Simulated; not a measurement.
# CH11FSi4: molecular dynamics

Purpose: to follow the molecule's vibrations and see whether its bonds hold. The start is relaxed first. Runs: 150 steps of 0.5 fs under a Nosé-Hoover thermostat at 300 K; 150 steps of 0.5 fs under a Nosé-Hoover thermostat, set from 1000 K to 250 K by a schedule. SMILES of the start: C[Si](F)([SiH3])[SiH2][SiH3].

Method: RKS PBE/STO-3G.

**1. Starting point**

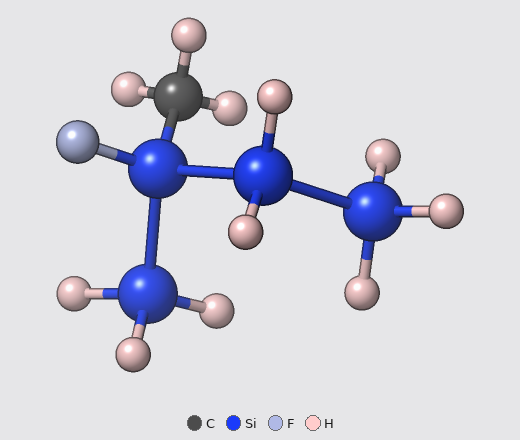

Start, viewed from a chosen angle; carbon dark grey, silicon blue, fluorine light blue, hydrogen pink.

Its coordinates follow in the input file.

**2. Relaxing the start**

File input.yaml:

```yaml
crystal:
  periodic: [false, false, false]
  atoms:
    - { symbol: C, position_ang: [-1.5712, -0.5226, -1.3567] }
    - { symbol: Si, position_ang: [-1.1833, -0.2086, 0.4023] }
    - { symbol: F, position_ang: [-2.5811, -0.0279, 1.2128] }
    - { symbol: Si, position_ang: [0.0982, -1.9845, 1.1952] }
    - { symbol: Si, position_ang: [0.1278, 1.6607, 0.6117] }
    - { symbol: Si, position_ang: [2.0439, 1.3241, -0.584] }
    - { symbol: H, position_ang: [-2.2353, -1.3543, -1.481] }
    - { symbol: H, position_ang: [-2.1263, 0.3963, -1.7839] }
    - { symbol: H, position_ang: [-0.7301, -0.6166, -1.9506] }
    - { symbol: H, position_ang: [-0.7776, -3.2438, 1.1708] }
    - { symbol: H, position_ang: [0.4637, -1.7565, 2.6166] }
    - { symbol: H, position_ang: [1.2473, -2.1828, 0.3661] }
    - { symbol: H, position_ang: [0.4039, 1.9464, 2.0461] }
    - { symbol: H, position_ang: [-0.6202, 2.8744, 0.1197] }
    - { symbol: H, position_ang: [1.6896, 0.9361, -1.9778] }
    - { symbol: H, position_ang: [2.8134, 0.2121, 0.0247] }
    - { symbol: H, position_ang: [2.9182, 2.547, -0.5919] }
basis:
  gaussian: { orbitals: STO-3G }
hamiltonian:
  xc: pbe
relax:
  f_tol: 0.02
  max_steps: 40
```

Started as:

```
dft run input.yaml --threads 1 --pin off --max-ram 2048MiB --backend cpu --events-out ev --progress --plain --runs-dir out
```

What it wrote, shortened:

```text
Warning: RAYON_NUM_THREADS=1 ignored (pool sized by the plan → 1); use --threads N
[...]
Functional definition: PBE
[...]
763 factors; integrals over basis functions are off by at most 1.1e-5 eV
[...]
mean field -35005.22469807 eV, -1286.4182802604 hartree, gradient 5.4e-5 eV, S^2 0.000000; 0 other end points of the search recorded, 0 dependent functions left out
[...]
reference -35005.22472737 eV, -1286.4182813374 hartree; 41, 41 occupied and 16, 16 virtual orbitals, 763 factors
relax step   1: F+E_penalty+E_count = -35005.22469807 eV  Δ(F+E_penalty+E_count) = +0.000e0 eV  max|allowed force component| = 3.226e0 eV/Å  Δτ_max = 0.0000 Å  (22 SCF iters, accepted)
[...]
relax step   5: F+E_penalty+E_count = -35005.78249694 eV  Δ(F+E_penalty+E_count) = -2.407e-3 eV  max|allowed force component| = 7.748e-2 eV/Å  Δτ_max = 0.0580 Å  (24 SCF iters, accepted)
[...]
relax step   6: F+E_penalty+E_count = -35005.78413088 eV  Δ(F+E_penalty+E_count) = -1.634e-3 eV  max|allowed force component| = 1.917e-2 eV/Å  Δτ_max = 0.0299 Å  (24 SCF iters, accepted)
763 factors; integrals over basis functions are off by at most 1.4e-5 eV
[...]
mean field -35005.78413088 eV, -1286.4388390372 hartree, gradient 2.6e-5 eV, S^2 0.000000; 1 other end points of the search recorded, 0 dependent functions left out
[...]
reference -35005.78416038 eV, -1286.4388401214 hartree; 41, 41 occupied and 16, 16 virtual orbitals, 763 factors
Total energy: -35005.78416038 eV, -1286.4388401214 hartree
Atom 0 at    -1.626179    -0.530099    -1.357595 Å, force    -0.010220     0.000242    -0.012160 eV/Å
Atom 1 at    -1.135463    -0.225806     0.454215 Å, force    -0.003349     0.010016     0.018694 eV/Å
Atom 2 at    -2.544616     0.025072     1.313067 Å, force     0.019173    -0.002197    -0.016218 eV/Å
Atom 3 at    -0.054764    -2.076012     1.242977 Å, force    -0.003943     0.010482     0.000925 eV/Å
Atom 4 at     0.179979     1.639988     0.556302 Å, force    -0.006621    -0.009614     0.003228 eV/Å
Atom 5 at     2.108766     1.467123    -0.601298 Å, force    -0.010059    -0.002448     0.006790 eV/Å
Atom 6 at    -2.274421    -1.416516    -1.461599 Å, force     0.001637    -0.007671     0.002475 eV/Å
Atom 7 at    -2.171384     0.331263    -1.779481 Å, force     0.001639     0.002850     0.000976 eV/Å
Atom 8 at    -0.732767    -0.695992    -1.983612 Å, force     0.000237    -0.002908     0.002815 eV/Å
Atom 9 at    -0.884027    -3.270586     1.172296 Å, force    -0.003720    -0.003022    -0.001454 eV/Å
Atom 10 at     0.356091    -1.909369     2.629693 Å, force     0.001431    -0.005193     0.003460 eV/Å
Atom 11 at     1.149249    -2.333137     0.464962 Å, force     0.000585    -0.001015    -0.001834 eV/Å
Atom 12 at     0.494504     1.938529     1.948524 Å, force     0.004708     0.003391    -0.000566 eV/Å
Atom 13 at    -0.567378     2.791072     0.062932 Å, force     0.002854     0.001433    -0.001218 eV/Å
Atom 14 at     1.857878     1.151164    -1.999822 Å, force     0.003462     0.002740    -0.003453 eV/Å
Atom 15 at     2.950123     0.408654    -0.062180 Å, force     0.003696     0.001565    -0.003390 eV/Å
Atom 16 at     2.875308     2.704152    -0.559280 Å, force    -0.001510     0.001350     0.000929 eV/Å
Dipole moment:     0.016903     0.000699    -0.061541 e Å
```

Run time: 24 s. Hardware: 1 thread of Intel Xeon Platinum 8488C (Sapphire Rapids), shared host; peak memory 0.16 GiB.

The steps of the relaxation:

```
step  energy from step 1 (eV)  largest force component (eV/Å)
   1                   0.0000                          3.2263
   2                  -0.4454                          0.7750
   3                  -0.5331                          0.3249
   4                  -0.5554                          0.0484
   5                  -0.5578                          0.0775
   6                  -0.5594                          0.0192
```

Step 1 is the start.

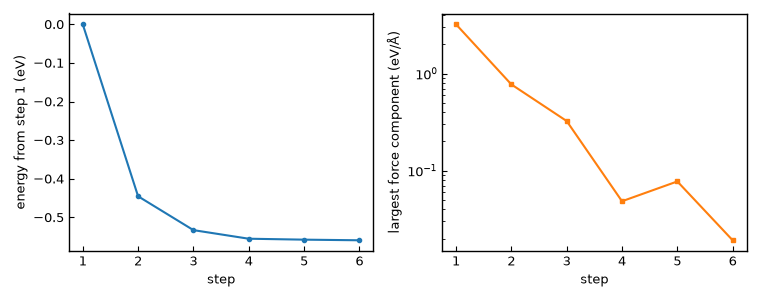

Energy and largest force along the relaxation.

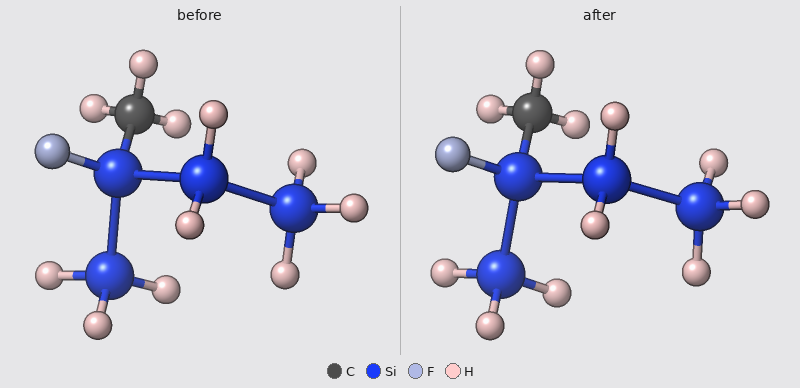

The structure before (left) and after (right), drawn at the same scale.

After: Bond lengths (14 of 16 bonds, heavy atoms first): C1–Si2 1.902 Å, Si2–F3 1.669 Å, Si2–Si4 2.283 Å, Si2–Si5 2.285 Å, Si5–Si6 2.256 Å, C1–H7 1.103 Å, C1–H8 1.103 Å, C1–H9 1.103 Å, Si4–H10 1.456 Å, Si4–H11 1.456 Å, Si4–H12 1.456 Å, Si5–H13 1.458 Å, Si5–H14 1.458 Å, Si6–H15 1.456 Å. Angles (14 of 30 angles, heavy atoms first): C1–Si2–F3 107.2°, C1–Si2–Si4 108.8°, C1–Si2–Si5 108.8°, F3–Si2–Si4 110.1°, F3–Si2–Si5 109.9°, Si4–Si2–Si5 111.9°, Si2–Si5–Si6 114.0°, Si2–C1–H7 111.7°, Si2–C1–H8 111.5°, Si2–C1–H9 110.8°, Si2–Si4–H10 112.2°, Si2–Si4–H11 111.7°, Si2–Si4–H12 110.5°, Si2–Si5–H13 109.5°.

**3. Run 1**

150 steps of 0.5 fs under a Nosé-Hoover thermostat at 300 K, from the relaxed start.

File input.yaml:

```yaml
crystal:
  periodic: [false, false, false]
  atoms:
    - { symbol: C, position_ang: [-1.626179, -0.530099, -1.357595] }
    - { symbol: Si, position_ang: [-1.135463, -0.225806, 0.454215] }
    - { symbol: F, position_ang: [-2.544616, 0.025072, 1.313067] }
    - { symbol: Si, position_ang: [-0.054764, -2.076012, 1.242977] }
    - { symbol: Si, position_ang: [0.179979, 1.639988, 0.556302] }
    - { symbol: Si, position_ang: [2.108766, 1.467123, -0.601298] }
    - { symbol: H, position_ang: [-2.274421, -1.416516, -1.461599] }
    - { symbol: H, position_ang: [-2.171384, 0.331263, -1.779481] }
    - { symbol: H, position_ang: [-0.732767, -0.695992, -1.983612] }
    - { symbol: H, position_ang: [-0.884027, -3.270586, 1.172296] }
    - { symbol: H, position_ang: [0.356091, -1.909369, 2.629693] }
    - { symbol: H, position_ang: [1.149249, -2.333137, 0.464962] }
    - { symbol: H, position_ang: [0.494504, 1.938529, 1.948524] }
    - { symbol: H, position_ang: [-0.567378, 2.791072, 0.062932] }
    - { symbol: H, position_ang: [1.857878, 1.151164, -1.999822] }
    - { symbol: H, position_ang: [2.950123, 0.408654, -0.06218] }
    - { symbol: H, position_ang: [2.875308, 2.704152, -0.55928] }
basis:
  gaussian: { orbitals: STO-3G }
hamiltonian:
  xc: pbe
md:
  timestep: 0.5
  n_steps: 150
  ensemble: nvt_nose_hoover
  temperature: 300.0
  initial_velocities: maxwell_boltzmann
  seed: 822103
```

Started as:

```
dft run input.yaml --threads 1 --pin off --max-ram 2048MiB --backend cpu --events-out ev --progress --plain --runs-dir out
```

What it wrote, shortened:

```text
Warning: RAYON_NUM_THREADS=1 ignored (pool sized by the plan → 1); use --threads N
[...]
[... 1 set-up line as earlier in the session ...]
[...]
757 factors; integrals over basis functions are off by at most 1.1e-5 eV
[...]
mean field -35005.78414528 eV, -1286.4388395662 hartree, gradient 7.4e-5 eV, S^2 0.000000; 0 other end points of the search recorded, 0 dependent functions left out
[...]
reference -35005.78417475 eV, -1286.4388406494 hartree; 41, 41 occupied and 16, 16 virtual orbitals, 757 factors
md step     0: t =     0.00 fs  T =   300.0 K  F+E_penalty+E_count = -35005.78414528 eV  E_kin = 0.581670 eV  conserved = -35005.20247528 eV  (22 SCF iters)
[...]
md step    18: t =     9.00 fs  T =   128.9 K  F+E_penalty+E_count = -35005.45063711 eV  E_kin = 0.250000 eV  conserved = -35005.20116945 eV  (20 SCF iters)
[...]
md step    36: t =    18.00 fs  T =   177.6 K  F+E_penalty+E_count = -35005.54231543 eV  E_kin = 0.344319 eV  conserved = -35005.20147042 eV  (19 SCF iters)
[...]
md step    54: t =    27.00 fs  T =   160.9 K  F+E_penalty+E_count = -35005.50448836 eV  E_kin = 0.312062 eV  conserved = -35005.20116490 eV  (20 SCF iters)
[...]
md step    72: t =    36.00 fs  T =   164.7 K  F+E_penalty+E_count = -35005.50318183 eV  E_kin = 0.319308 eV  conserved = -35005.20136569 eV  (20 SCF iters)
md step    73: t =    36.50 fs  T =   157.8 K  F+E_penalty+E_count = -35005.48943799 eV  E_kin = 0.306045 eV  conserved = -35005.20135186 eV  (20 SCF iters)
```

**4. The output, continued: dynamics from the start**

The log, continued, shortened:

```text
md step    74: t =    37.00 fs  T =   151.8 K  F+E_penalty+E_count = -35005.47737014 eV  E_kin = 0.294421 eV  conserved = -35005.20136381 eV  (20 SCF iters)
[...]
md step    93: t =    46.50 fs  T =   177.5 K  F+E_penalty+E_count = -35005.51716530 eV  E_kin = 0.344175 eV  conserved = -35005.20148244 eV  (20 SCF iters)
[...]
md step   112: t =    56.00 fs  T =   152.5 K  F+E_penalty+E_count = -35005.45574938 eV  E_kin = 0.295741 eV  conserved = -35005.20158557 eV  (20 SCF iters)
[...]
md step   131: t =    65.50 fs  T =   185.2 K  F+E_penalty+E_count = -35005.50054094 eV  E_kin = 0.359035 eV  conserved = -35005.20138493 eV  (20 SCF iters)
[...]
md step   149: t =    74.50 fs  T =   143.2 K  F+E_penalty+E_count = -35005.40241135 eV  E_kin = 0.277656 eV  conserved = -35005.20087802 eV  (20 SCF iters)
[...]
Atom 7 at    -2.532913     0.277569    -1.590912 Å, force    -0.885792     0.846961    -0.527391 eV/Å
Atom 8 at    -1.136250    -0.702144    -2.071902 Å, force     0.448886     0.051439    -0.611128 eV/Å
Atom 9 at    -0.299422    -3.397872     0.668902 Å, force    -0.154454     0.397990    -0.115611 eV/Å
Atom 10 at    -0.261526    -2.225004     2.667367 Å, force    -0.236550     0.117420     0.081031 eV/Å
Atom 11 at     1.366664    -1.846254     1.138266 Å, force     0.307191     0.050956    -0.174880 eV/Å
Atom 12 at     0.427331     2.164094     1.691106 Å, force    -0.456398    -0.304879    -0.298876 eV/Å
Atom 13 at    -0.530525     2.742036    -0.310152 Å, force    -0.304195     0.194769    -0.308726 eV/Å
Atom 14 at     2.210740     2.163599    -1.770688 Å, force     0.446708    -0.279193     0.128776 eV/Å
Atom 15 at     2.676212     0.117484    -0.538137 Å, force     0.218539     0.161347    -0.130604 eV/Å
Atom 16 at     3.045830     2.273098     0.475918 Å, force     0.268628    -0.158644    -0.256904 eV/Å
Dipole moment:     0.046284    -0.053379    -0.160529 e Å
```

Run time: 8.4 min. Hardware: 1 thread of Intel Xeon Platinum 8488C (Sapphire Rapids), shared host; peak memory 0.13 GiB.

**5. Frames and traces**

The trajectory, every 6 steps (energies from step 0):

```
time (fs)  T (K)  potential energy change (meV/atom)  conserved energy change (meV/atom)
      0.0    300                                 0.0                                0.00
      3.0    227                                 8.4                                0.08
      6.0    171                                14.8                                0.05
      9.0    129                                19.6                                0.08
     12.0    159                                16.3                                0.06
     15.0    176                                14.3                                0.05
     18.0    178                                14.2                                0.06
     21.0    166                                15.7                                0.06
     24.0    160                                16.4                                0.05
     27.0    161                                16.5                                0.08
     30.0    203                                11.8                                0.04
     33.0    207                                11.5                                0.05
     36.0    165                                16.5                                0.07
     39.0    134                                20.2                                0.06
     42.0    133                                20.5                                0.08
     45.0    184                                14.8                                0.03
     48.0    169                                16.8                                0.07
     51.0    169                                17.1                                0.04
     54.0    129                                21.9                                0.09
     57.0    165                                18.0                                0.04
     60.0    170                                17.8                                0.08
     63.0    203                                14.3                                0.04
     66.0    180                                17.3                                0.06
     69.0    154                                20.7                                0.07
     72.0    135                                23.1                                0.07
     75.0    156                                21.1                                0.08
```

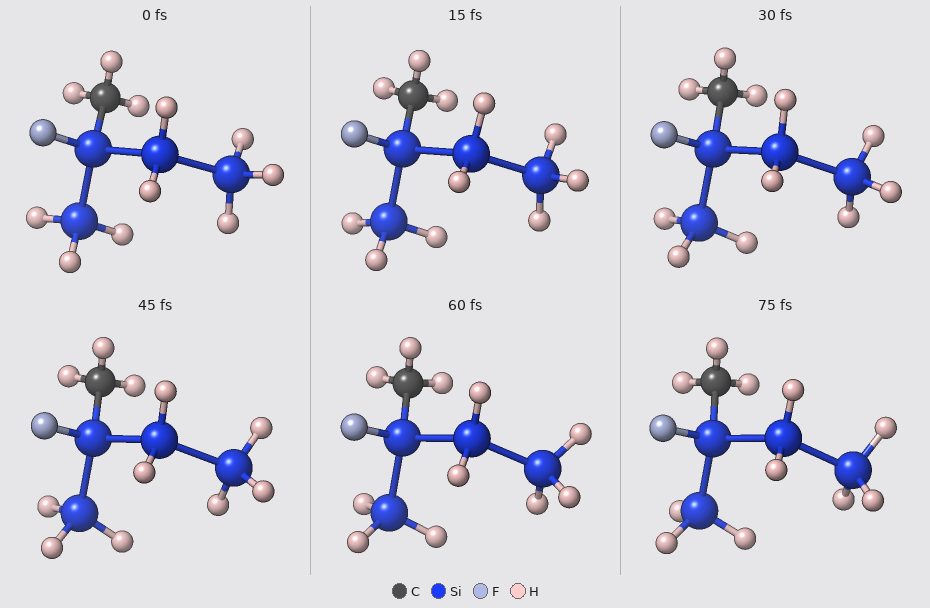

Six frames of the run, seen from a chosen angle. Sticks join atoms within a bonding distance in each frame.

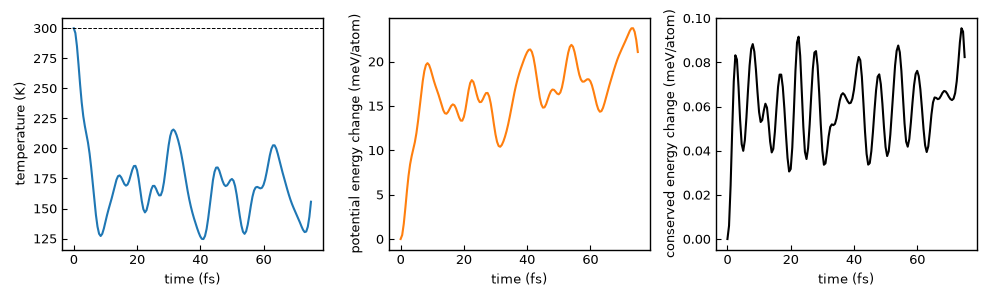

Time series of the run, each on its own scale. The dashed line is the set temperature.

**6. Snapshots as a file**

Extended XYZ, with forces in eV/Å:

```xyz
17
time_fs=12.5 T=164 dE=0.2664
C    -1.700   -0.503   -1.343    0.745    0.937   -0.336
Si   -1.145   -0.278    0.431    0.351    1.226    0.421
F    -2.501    0.039    1.321   -0.491   -0.013    0.315
Si   -0.061   -2.076    1.256    0.616   -0.430    0.366
Si    0.198    1.645    0.524   -1.034   -0.593    0.018
Si    2.116    1.470   -0.571    0.136    0.284    0.215
H    -2.319   -1.354   -1.528   -0.955   -1.114   -0.021
H    -2.221    0.394   -1.709   -0.141    0.044    0.026
H    -0.822   -0.626   -1.979    0.408   -0.021   -0.317
H    -0.681   -3.390    1.167   -0.162    0.089   -0.202
H     0.282   -1.919    2.662   -0.155    0.161    0.037
H     1.235   -2.157    0.604    0.052   -0.102   -0.183
H     0.301    2.132    1.893    0.232   -0.154    0.072
H    -0.425    2.759   -0.176   -0.340   -0.066   -0.004
H     1.773    1.423   -1.981    0.228   -0.207   -0.111
H     2.919    0.329   -0.153    0.131    0.091   -0.196
H     2.799    2.732   -0.332    0.380   -0.135   -0.101
17
time_fs=25.0 T=169 dE=0.2623
C    -1.754   -0.481   -1.392   -0.193   -0.360    1.241
Si   -1.139   -0.276    0.425    0.206    0.222   -0.204
F    -2.490    0.052    1.349   -0.097   -0.101   -0.038
Si   -0.037   -2.092    1.278   -0.411    0.574   -0.588
Si    0.166    1.626    0.491   -0.303   -0.704    0.040
Si    2.138    1.488   -0.539    1.060   -0.184   -0.804
H    -2.447   -1.347   -1.438    0.356    0.108   -0.294
H    -2.340    0.408   -1.638   -0.129    0.340   -0.328
H    -0.928   -0.587   -2.108    0.006   -0.138   -0.136
H    -0.669   -3.367    0.973   -0.033   -0.021    0.240
H     0.055   -1.821    2.703    0.197   -0.378    0.106
H     1.270   -2.101    0.651    0.272   -0.102    0.191
H     0.363    2.131    1.846   -0.154    0.070   -0.065
H    -0.600    2.570   -0.297   -0.043    0.451    0.125
H     1.950    1.503   -1.984   -0.170    0.223    0.007
H     2.979    0.308   -0.394   -0.338   -0.236    0.435
H     3.074    2.559   -0.232   -0.227    0.237    0.072
17
time_fs=37.5 T=147 dE=0.3173
C    -1.814   -0.460   -1.377   -0.174   -1.262   -0.719
Si   -1.127   -0.259    0.416   -1.016   -0.426    0.121
F    -2.485    0.056    1.375    0.450   -0.259   -0.323
Si   -0.019   -2.087    1.282   -0.405   -0.289    0.241
Si    0.114    1.591    0.450    1.345    1.203    0.071
Si    2.200    1.500   -0.538   -1.318    0.101    0.351
H    -2.474   -1.377   -1.506    0.534    0.942    0.401
H    -2.411    0.412   -1.718    0.096   -0.089    0.380
H    -1.021   -0.596   -2.156   -0.081    0.161    0.590
H    -0.691   -3.346    0.976    0.134    0.051   -0.283
H    -0.001   -2.102    2.737   -0.134    0.347    0.069
H     1.387   -2.186    0.942    0.083    0.025   -0.362
H     0.289    2.134    1.799    0.014   -0.400    0.041
H    -0.690    2.641   -0.133   -0.106    0.182   -0.410
H     2.027    1.736   -1.966    0.211   -0.275   -0.001
H     2.682    0.155   -0.243    0.355    0.150   -0.279
H     3.117    2.525   -0.053    0.013   -0.164    0.111
17
time_fs=50.0 T=175 dE=0.2773
C    -1.851   -0.480   -1.337    0.358    0.714    0.040
Si   -1.155   -0.263    0.408    0.644   -0.463    0.059
F    -2.455    0.043    1.383   -0.456    0.032    0.388
Si   -0.014   -2.089    1.290   -0.759    0.061   -0.703
Si    0.111    1.611    0.400    0.858   -0.330    0.299
Si    2.213    1.512   -0.522   -0.364   -0.563    0.391
H    -2.500   -1.360   -1.428   -0.097   -0.069   -0.255
H    -2.428    0.459   -1.565    0.339   -0.866   -0.160
H    -0.980   -0.557   -2.028   -0.613   -0.052   -0.059
H    -0.595   -3.313    0.735   -0.024    0.079    0.275
H    -0.168   -2.088    2.736    0.074   -0.105    0.029
H     1.391   -2.190    0.951    0.238    0.255    0.043
H     0.235    1.819    1.851    0.181    0.422   -0.345
H    -0.635    2.701   -0.174   -0.210    0.409   -0.025
H     2.304    1.747   -1.965   -0.119    0.234    0.265
H     2.719    0.152   -0.340   -0.030    0.121    0.004
H     3.127    2.366    0.227   -0.021    0.121   -0.245
17
time_fs=62.5 T=200 dE=0.2484
C    -1.869   -0.514   -1.302   -0.438    0.422   -0.796
Si   -1.160   -0.285    0.408    0.460    0.702    0.534
F    -2.450    0.029    1.413   -0.144    0.007    0.039
Si   -0.032   -2.083    1.270   -0.563    0.173   -0.371
Si    0.140    1.638    0.348   -0.007   -0.654    1.273
Si    2.205    1.504   -0.484    1.075    0.333   -0.648
H    -2.533   -1.360   -1.417   -0.366   -0.920    0.161
H    -2.493    0.344   -1.595    0.009    0.338    0.189
H    -1.125   -0.597   -2.097    0.559   -0.125   -0.136
H    -0.530   -3.334    0.691    0.253    0.121    0.093
H    -0.259   -2.128    2.705    0.090   -0.050    0.060
H     1.381   -1.908    1.015    0.244   -0.211    0.007
H     0.416    1.961    1.766   -0.193   -0.098   -0.390
H    -0.548    2.811   -0.126   -0.279    0.268   -0.362
H     2.419    2.007   -1.848   -0.356   -0.199    0.192
H     2.796    0.171   -0.457   -0.214   -0.037    0.042
H     3.110    2.336    0.304   -0.131   -0.070    0.113
17
time_fs=75.0 T=156 dE=0.3583
C    -1.927   -0.569   -1.342    1.042   -1.232    2.109
Si   -1.146   -0.274    0.426   -1.086    0.990   -0.611
F    -2.457    0.015    1.449    0.406   -0.042   -0.348
Si   -0.058   -2.065    1.237    0.582   -0.906    0.333
Si    0.158    1.650    0.329   -0.074   -0.440    1.250
Si    2.235    1.505   -0.462   -0.317    0.247   -0.314
H    -2.511   -1.506   -1.307   -0.206    0.305   -0.204
H    -2.533    0.278   -1.591   -0.886    0.847   -0.527
H    -1.136   -0.702   -2.072    0.449    0.051   -0.611
H    -0.299   -3.398    0.669   -0.154    0.398   -0.116
H    -0.262   -2.225    2.667   -0.237    0.117    0.081
H     1.367   -1.846    1.138    0.307    0.051   -0.175
H     0.427    2.164    1.691   -0.456   -0.305   -0.299
H    -0.530    2.742   -0.310   -0.304    0.195   -0.309
H     2.211    2.164   -1.771    0.447   -0.279    0.129
H     2.676    0.117   -0.538    0.218    0.161   -0.131
H     3.046    2.273    0.476    0.269   -0.159   -0.257
```

Reading of run 1. Against a set 300 K the second half averages 159 K with a spread of 22 K; 19 meV/atom has gone into potential energy, and a thermostat that acts over some 100 fs has not made it up in 75 fs. The conserved energy strays from its start by at most 0.10 meV/atom, 0.5 % of the mean kinetic energy, which is good for a step of 0.5 fs. The bonds all hold.

(Continued in part 2 of 2.)
